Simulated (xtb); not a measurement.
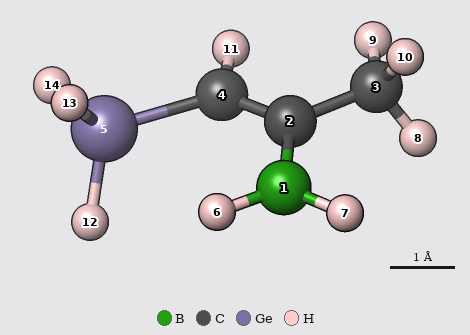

*The structure (ball-and-stick view, seen at an oblique angle; atoms are numbered from 1 in the order of the input). Sticks mark near contacts.*

**C3H9BGe: energy and gradient calculation**

C3H9BGe, multiplicity 3, computed with GFN0-xTB (xtb 6.7.1).

The geometry is that of the parent species in another charge or spin state. The geometry comes from this level: GFN2-xTB.

What the program printed:
```
* xtb version 6.7.1
   ID    Z sym.   atoms
    1    5 B      1
    2    6 C      2-4
    3   32 Ge     5
    4    1 H      6-14

           -------------------------------------------------
          |                Calculation Setup                |
           -------------------------------------------------

          program call               : xtb --grad -I xcontrol --json --gfn 0 -- struc.xyz
          coordinate file            : struc.xyz
          omp threads                :                     1

           -------------------------------------------------
          |                 G F N 0 - x T B                 |
           -------------------------------------------------

      * Hamiltonian:
        H0-scaling (s, p, d)           2.000000    2.486800    2.270000
        zeta-weighting                 1.000000
      * Dispersion:
        s8                             2.850000
        a1                             0.800000
        a2                             4.600000
        s9                             0.000000
      * Repulsion:
        kExp                           1.500000
        rExp                           1.000000
      * Coulomb:
        alpha                          0.000000
        third order                    atomic
        anisotropic                    false
      * Polar bond correction:
        rad-shift                      0.053700
        strength                      -0.012900
        en-exp                         3.484700
        en-scale                       0.509700

          ...................................................
          :                      SETUP                      :
          :.................................................:
          :  # basis functions                  44          :
          :  # atomic orbitals                  43          :
          :  # shells                           29          :
          :  # electrons                        28          :
          :  electronic temp.          300.0000000     K    :
          :  accuracy                    1.0000000          :
          :  -> integral cutoff          0.2500000E+02      :
          :  -> integral neglect         0.1000000E-07      :
          ...................................................
  Checking positiv definite overlap ...  done.

         #    Occupation            Energy/Eh            Energy/eV
      -------------------------------------------------------------
         1        2.0000           -0.6500618             -17.6891
       ...           ...                  ...                  ...
         9        2.0000           -0.5024145             -13.6714
        10        2.0000           -0.4986911             -13.5701
        11        2.0000           -0.4811747             -13.0934
        12        2.0000           -0.4639709             -12.6253
        13        1.7620           -0.4439929             -12.0817
        14        1.2380           -0.4417818             -12.0215
        15        1.0000           -0.3088561              -8.4044 (HOMO)
        16                         -0.2054388              -5.5903 (LUMO)
        17                         -0.1587353              -4.3194
        18                         -0.1491335              -4.0581
        19                         -0.1415926              -3.8529
        20                         -0.1222859              -3.3276
       ...                                ...                  ...
        43                          1.5182156              41.3127
      -------------------------------------------------------------
                  HL-Gap            0.1034173 Eh            2.8141 eV
             Fermi-level            0.0000000 Eh            0.0000 eV

 EHT (total)                   0 d,  0 h,  0 min,  0.004 sec
 EHT setup                      ...        0 min,  0.000 sec (  1.771%)
 Coordination number            ...        0 min,  0.000 sec (  0.984%)
 EEQ model density              ...        0 min,  0.000 sec (  1.361%)
 D4 Dispersion                  ...        0 min,  0.000 sec (  3.908%)
 Integral evaluation            ...        0 min,  0.001 sec ( 31.026%)
 Cholesky factorization         ...        0 min,  0.000 sec (  1.206%)
 Zeroth order Hamiltonian       ...        0 min,  0.000 sec ( 10.824%)
 Gradient calculation           ...        0 min,  0.002 sec ( 45.431%)

         :::::::::::::::::::::::::::::::::::::::::::::::::::::
         ::                     SUMMARY                     ::
         :::::::::::::::::::::::::::::::::::::::::::::::::::::
         :: total energy             -14.614933476548 Eh    ::
         :: gradient norm              0.086716608643 Eh/a0 ::
         :: HOMO-LUMO gap              2.814126830539 eV    ::
         ::.................................................::
         :: H0 energy                -14.720836433946 Eh    ::
         :: repulsion energy           0.218698314309 Eh    ::
         :: electrostat energy        -0.096132354104 Eh    ::
         :: -> Gsolv                   0.000000000000 Eh    ::
         ::    -> Gsasa                0.000000000000 Eh    ::
         ::    -> Gshift               0.000000000000 Eh    ::
         :: dispersion energy         -0.003781811533 Eh    ::
         :: short-range corr.         -0.012881191274 Eh    ::
         :: add. restraining           0.000000000000 Eh    ::
         :: total charge              -0.000000000000 e     ::
         :::::::::::::::::::::::::::::::::::::::::::::::::::::

           -------------------------------------------------
          |                Property Printout                |
           -------------------------------------------------

    * Orbital Energies and Occupations

         #    Occupation            Energy/Eh            Energy/eV
      -------------------------------------------------------------
         1        2.0000           -0.6500618             -17.6891
       ...           ...                  ...                  ...
         3        2.0000           -0.6128873             -16.6775
         4        2.0000           -0.5730300             -15.5929
         5        2.0000           -0.5378733             -14.6363
         6        2.0000           -0.5341119             -14.5339
         7        2.0000           -0.5306337             -14.4393
         8        2.0000           -0.5241376             -14.2625
         9        2.0000           -0.5024145             -13.6714
        10        2.0000           -0.4986911             -13.5701
        11        2.0000           -0.4811747             -13.0934
        12        2.0000           -0.4639709             -12.6253
        13        1.7620           -0.4439929             -12.0817
        14        1.2380           -0.4417818             -12.0215
        15        1.0000           -0.3088561              -8.4044 (HOMO)
        16                         -0.2054388              -5.5903 (LUMO)
        17                         -0.1587353              -4.3194
        18                         -0.1491335              -4.0581
        19                         -0.1415926              -3.8529
        20                         -0.1222859              -3.3276
        21                         -0.1121688              -3.0523
        22                         -0.1038920              -2.8270
        23                         -0.1007993              -2.7429
        24                         -0.0999337              -2.7193
        25                         -0.0875855              -2.3833
        26                         -0.0827353              -2.2513
       ...                                ...                  ...
        43                          1.5182156              41.3127
      -------------------------------------------------------------
                  HL-Gap            0.1034173 Eh            2.8141 eV
             Fermi-level            0.0000000 Eh            0.0000 eV

     #   Z          covCN         q      C6AA      α(0)
     1   5 B        2.785    -0.141    41.043    10.444
     2   6 C        2.871     0.118    26.787     8.457
     3   6 C        3.758    -0.352    31.334     8.076
     4   6 C        2.807    -0.464    44.481    10.892
     5  32 Ge       3.720     0.643   173.637    23.502
     6   1 H        0.939     0.053     2.285     2.364
     7   1 H        0.939     0.062     2.173     2.304
     8   1 H        0.925     0.110     1.697     2.037
     9   1 H        0.925     0.114     1.661     2.015
    10   1 H        0.925     0.110     1.697     2.037
    11   1 H        0.925     0.153     1.369     1.830
    12   1 H        0.939    -0.135     6.937     4.118
    13   1 H        0.939    -0.134     6.927     4.115
    14   1 H        0.938    -0.137     7.067     4.156

 Mol. C6AA /au·bohr⁶  :       2796.877552
 Mol. C8AA /au·bohr⁸  :      99507.774637
 Mol. α(0) /au        :         86.348437

Wiberg/Mayer (AO) data.
largest (>0.10) Wiberg bond orders for each atom

 ---------------------------------------------------------------------------
     #   Z sym  total        # sym  WBO       # sym  WBO       # sym  WBO
 ---------------------------------------------------------------------------
     1   5 B    3.024 --     2 C    1.028     7 H    0.884     6 H    0.826
                             4 C    0.144
     2   6 C    3.531 --     4 C    1.440     1 B    1.028     3 C    0.949
     3   6 C    3.911 --     9 H    0.974    10 H    0.962     8 H    0.960
                             2 C    0.949
     4   6 C    3.516 --     2 C    1.440     5 Ge   0.939    11 H    0.886
                             1 B    0.144
     5  32 Ge   3.906 --     4 C    0.939    14 H    0.905    13 H    0.892
                            12 H    0.891
     6   1 H    0.888 --     1 B    0.826
     7   1 H    0.884 --     1 B    0.884
     8   1 H    0.979 --     3 C    0.960
     9   1 H    0.973 --     3 C    0.974
    10   1 H    0.980 --     3 C    0.962
    11   1 H    0.952 --     4 C    0.886
    12   1 H    0.961 --     5 Ge   0.891
    13   1 H    0.960 --     5 Ge   0.892
    14   1 H    0.965 --     5 Ge   0.905
 ---------------------------------------------------------------------------

Topologies differ in total number of bonds
Writing topology from bond orders to xtbtopo.mol

 dipole moment from electron density (au)
     X       Y       Z
   0.4614  -0.3190   0.7762  total (Debye):    2.434

           -------------------------------------------------
          | TOTAL ENERGY              -14.614933476548 Eh   |
          | GRADIENT NORM               0.086716608643 Eh/α |
          | HOMO-LUMO GAP               2.814126830539 eV   |
           -------------------------------------------------

------------------------------------------------------------------------
------------------------------------------------------------------------
 total:
 *  cpu-time:     0 d,  0 h,  0 min,  0.016 sec
 * ratio c/w:     0.999 speedup
 SCF:
 *  cpu-time:     0 d,  0 h,  0 min,  0.004 sec
 * ratio c/w:     1.000 speedup
```

Standard error:
```
normal termination of xtb
```

The run was set up as follows.

Input (struc.xyz):
```
14

B     -0.39423     1.60736    -0.24453
C      0.21521     0.39376     0.49502
C      0.90632     0.62205     1.81397
C      0.13613    -0.85490     0.00199
Ge    -0.69058    -1.42980    -1.66263
H     -0.87455     1.45558    -1.30146
H     -0.37813     2.66973     0.24410
H      0.20749     1.05742     2.52706
H      1.30521    -0.30074     2.23255
H      1.72344     1.33063     1.68557
H      0.57607    -1.66682     0.57904
H     -2.13936    -1.08077    -1.76288
H     -0.00636    -0.88097    -2.87227
H     -0.58667    -2.92255    -1.73553
```

File xcontrol:
```
$chrg 0
$spin 2
$end
```

Launch command:
```bash
xtb --grad -I xcontrol --json --gfn 0 -- struc.xyz > xtb.out
```

Key numbers:

| quantity | value |
| --- | --- |
| outcome | converged |
| electrons treated | 28 |
| total energy | −14.614933 hartree |
| dispersion energy | −0.003782 hartree |
| basis functions | 44 |
| largest force | 2.968 eV/Å |
| dipole moment | 2.43 D |
| hardware | 1 thread of Intel Xeon @ 2.50GHz (Skylake/Cascade Lake), 64 GiB of memory available, shared host |
| peak memory | 0.071 GiB |
